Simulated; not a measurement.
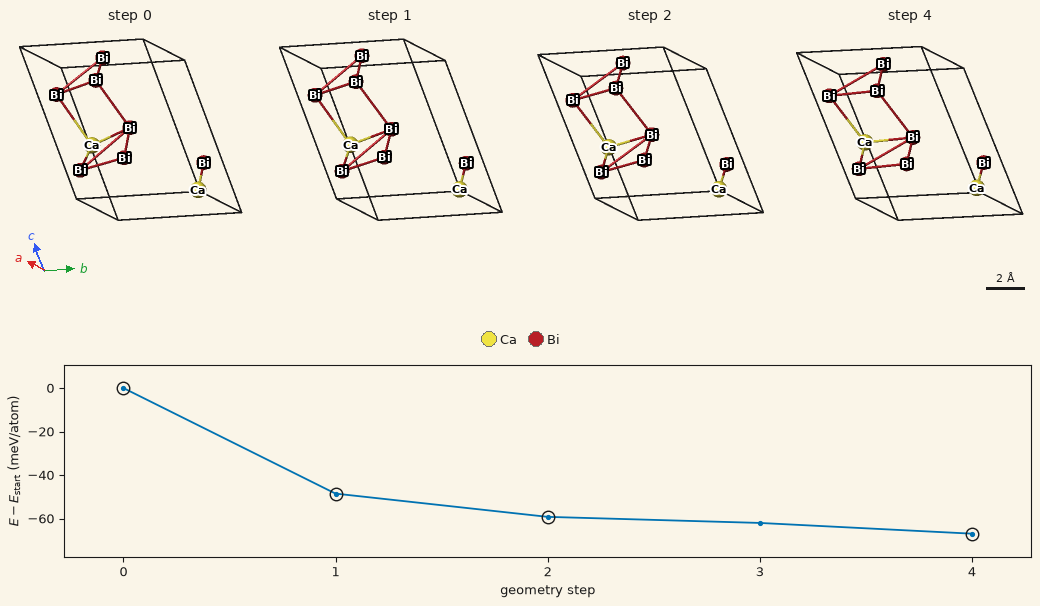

Frames of a relaxation of crystalline CaBi₃ (a generated structure, set up in P1) (coarse preliminary run), marked on the history of the run. The picture is a ball-and-stick view of the cell of the calculation, seen from a free direction.

All numbers below come from DFT PBE, scalar-relativistic, plane waves, PAW. Set-up: plane-wave cutoff 420 eV; k-point mesh 6 × 4 × 4; occupations gaussian; smearing width 0.2 eV; no spin polarisation; cell and atoms relaxed; force threshold 0.025 eV/Å; at most 60 steps.

Q: What happens along the run?

A: The run was cut off at its time limit before the relaxation converged, so the last structure is only a point on the way. After 4 geometry steps the energy has fallen by 66.9 meV per atom. Largest force component: 1.1 eV/Å at the start, 0.087 eV/Å at the end. The pressure goes from 0.72 to −0.08 GPa. The largest move relative to the cell is that of a Ca atom, 0.46 Å along [2 −1 2]. By element the largest moves are Ca 0.46 Å, Bi 0.41 Å. The volume changes by −1.5 %, with a 4.654 → 4.757 Å (+2.2 %), b 6.700 → 6.753 Å (+0.8 %), c 9.712 → 9.442 Å (−2.8 %), α 108.6° → 110.5°, γ 110.3° → 110.5°. Some distances before and after: Bi–Ca 3.683 → 3.359 Å, Bi–Ca 3.065 → 3.379 Å, Bi–Bi 3.066 → 3.378 Å, Bi–Bi 3.664 → 3.364 Å. The space group stays P1 (No. 1). From step 0 to 1: a Bi atom moves most (0.20 Å), volume +1.0 %, energy −48.5 meV per atom. From step 1 to 2: Ca and Bi atoms move most (0.13 Å), volume −2.1 %, energy −10.7 meV per atom. From step 2 to 4: a Ca atom moves most (0.25 Å), volume −0.4 %, energy −7.7 meV per atom.

| step | E − E(0), meV/atom | largest force component, eV/Å | pressure, GPa | volume, Å³/atom |
| --- | --- | --- | --- | --- |
| 0 | 0.00 | 1.1468 | 0.72 | 33.336 |
| 1 | -48.53 | 0.2109 | -0.53 | 33.683 |
| 2 | -59.21 | 0.0576 | 0.15 | 32.960 |
| 3 | -62.01 | 0.0693 | 0.06 | 32.963 |
| 4 | -66.94 | 0.0870 | -0.08 | 32.835 |

The PBE cell relaxation behind this (8 atoms in its input) was stopped at its time limit after 9.5 min of wall time on one thread of Arm Neoverse V1, with a peak memory of 0.85 GiB. Command: `dft run input.yaml --threads 1 --pin off --max-ram 3072MiB --backend cpu --events-out ev --progress --plain --runs-dir out`. The host was shared, so the time is rough. The program was a development build.
